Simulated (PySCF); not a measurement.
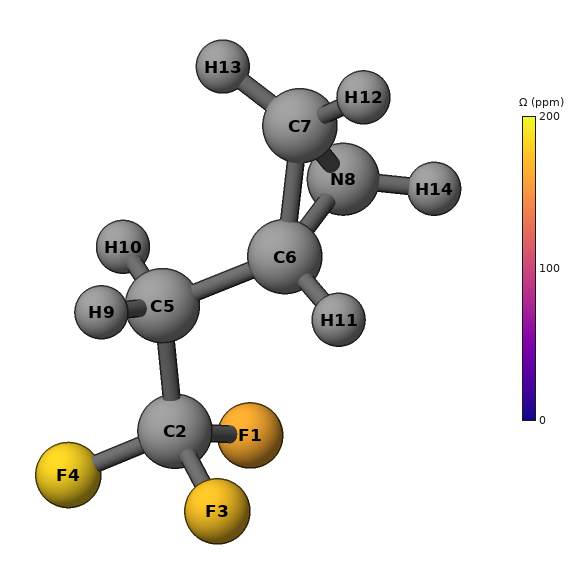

The F atoms are coloured by the span of their shielding tensor. Geometry: an end point of a reaction path computed with GFN2-xTB. Properties computed with GIAO PBE0/pcSseg-1 NMR shielding, non-relativistic, gas phase (PySCF 2.14.0). Principal shieldings σ11 ≤ σ22 ≤ σ33, span Ω = σ33 − σ11, skew κ = 3(σiso − σ22)/Ω.

Give the shielding tensors of the F atoms.

| atom | σ11 | σ22 | σ33 | σiso | Ω | κ |
| --- | --- | --- | --- | --- | --- | --- |
| F1 | 170.9 | 265.4 | 334.6 | 257.0 | 163.8 | −0.15 |
| F3 | 169.5 | 257.4 | 344.5 | 257.1 | 175.1 | 0.00 |
| F4 | 159.0 | 247.6 | 341.8 | 249.5 | 182.8 | 0.03 |

Shieldings and span in ppm.

The PBE0/pcSseg-1 NMR shielding run behind this (14 atoms in its input) took 16 s on one thread of Arm Neoverse V1, with a peak memory of 0.77 GiB. The host was shared with other jobs.
